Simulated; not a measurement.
System: U with charge +81.8, configuration [He] 2s1.2 2p6 3s1 (2s: 1 up, 0.2 down, 3s: 1 up, 0 down). Theory: scalar-relativistic Kohn-Sham, r2SCAN, spin-polarised, spherical densities, finite nucleus (computed with the in-house radial solver).

```
Z 92
configuration [He] 2s1 2s0.2 2p6 3s1
relativity scalar-relativistic
functional r2scan,r2scan
spin polarised
nucleus finite rms 5.8571 fm
c 137.035999084
```

Wanted: the radial spin density.

The curve integrates to 1.8 unpaired electrons, held by 2s (+0.8) and 3s (+1). Its largest value, 18.0 electrons/bohr, lies near r = 0.044 bohr. Regions of the opposite sign are negligible.

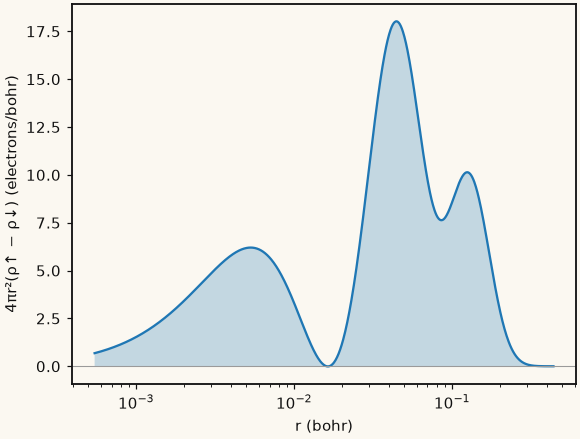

Time and hardware: the run behind this took 0.05 s on one thread (processor not recorded).
